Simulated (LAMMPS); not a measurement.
# How 68B₂O₃–32K₂O (mol %) glass is made in a simulation

83 atoms are held at 3000 K as a melt and then, over the shaded 27 ps, cooled to 300 K at 100 K/ps at fixed volume, with Guillot and Sator's pair potential (2007) with the boron terms of Wang and co-workers (2018) in LAMMPS; after 10 ps more at zero pressure the cell has 2.05 g/cm³. Dots are single snapshots, and so few atoms make the temperature jump about.

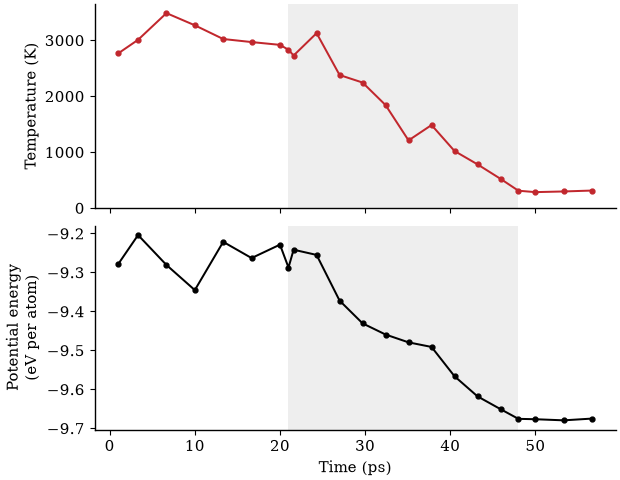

From the melt to the end the potential energy falls by 0.41 eV per atom. Atoms that swing about fixed places lose 3/2 k_B of it for each kelvin, 0.36 eV from the mean 3082 K of the melt to 304 K; the other 0.05 eV goes with the change of structure, and with the wider swings of a melt. 100 K/ps is 1 × 10¹⁴ K/s, far faster than bulk samples can be quenched.

The run (LAMMPS, preparing the cell, K12B26O45, 83 atoms) took 25 s on 1 thread of Intel Xeon Platinum 8375C at 2.90GHz (Ice Lake), shared host.
